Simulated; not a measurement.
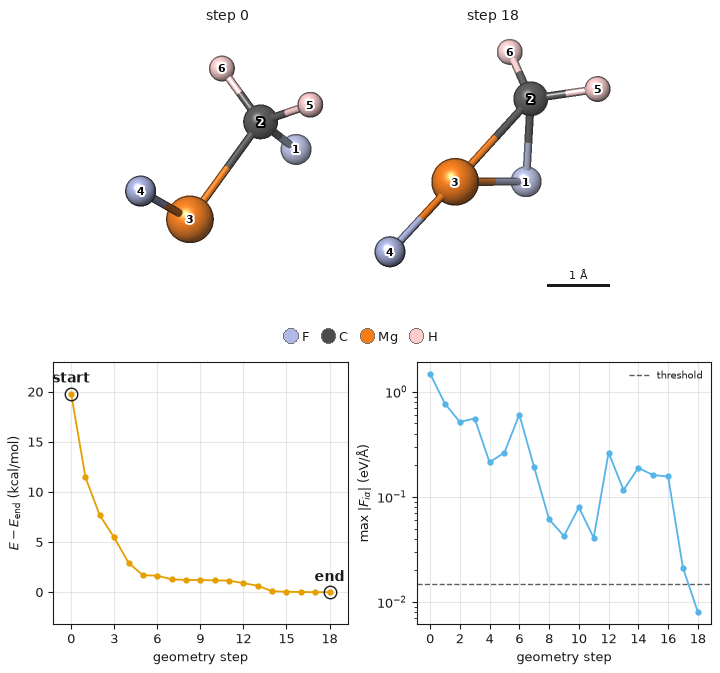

First and last geometry of a relaxation of CH$_{2}$F$_{2}$Mg, with the history of the run. The picture is a ball-and-stick view, seen from a free direction.

The run was meant to prepare an end point of a later path (torsion) calculation, from a guessed geometry; whether the relaxed structure still is that end point isn't judged here.

All numbers below come from an electronic-structure code, RKS PBE-D4/def2-SVP. (no spin polarisation; force threshold 0.015 eV/Å; at most 40 steps)

Question: What do the curves and the structures tell?

Answer: It converged. Over 18 geometry steps the energy falls by 19.8 kcal/mol. Largest force component: 1.5 eV/Å at the start, 0.008 eV/Å at the end. The largest move after the best rigid fit is that of F4, 1.04 Å. By element the largest moves are F 1.04 Å, Mg 0.70 Å, H 0.60 Å, C 0.40 Å. Near-neighbour distances that change, for instance: F1–Mg3 2.810 → 2.087 Å, F1–C2 1.375 → 1.536 Å, Mg3–F4 1.716 → 1.776 Å, C2–H5 1.092 → 1.109 Å. Among the angles between lasting bonds that change: C2–Mg3–F4 111.0° → 179.1°, F1–C2–Mg3 106.8° → 68.9°, Mg3–C2–H6 111.2° → 125.5°. Cost: 47 s on 1 thread of Intel(R) Xeon(R) Processor @ 2.70GHz (shared host), peak memory 0.14 GiB.
